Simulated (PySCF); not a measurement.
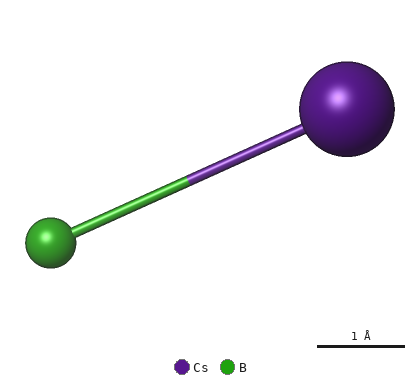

A diatomic species, drawn at its BP86/jorge-DZP-DKH (UKS) bond length. Charge +1, doublet. Singly occupied orbitals: σ↑. Program: PySCF 2.14.0; spin-free X2C-1e, Gaussian nucleus.

Give the equilibrium distance, the harmonic wavenumber and the dissociation energy to ground-configuration atoms with BP86/jorge-DZP-DKH (UKS); PBE/jorge-DZP-DKH (UKS); PBE0/jorge-DZP-DKH (UKS); r2SCAN/jorge-DZP-DKH (UKS).

The species is CsB(+).

| level | r_e (Å) | ω_e (cm⁻¹) | D_e (eV) |
| --- | --- | --- | --- |
| BP86/jorge-DZP-DKH (UKS) | 3.773 | 110 | 0.23 |
| PBE/jorge-DZP-DKH (UKS) | 3.751 | 114 | 0.26 |
| PBE0/jorge-DZP-DKH (UKS) | 3.728 | 118 | 0.25 |
| r2SCAN/jorge-DZP-DKH (UKS) | 3.758 | 115 | 0.24 |
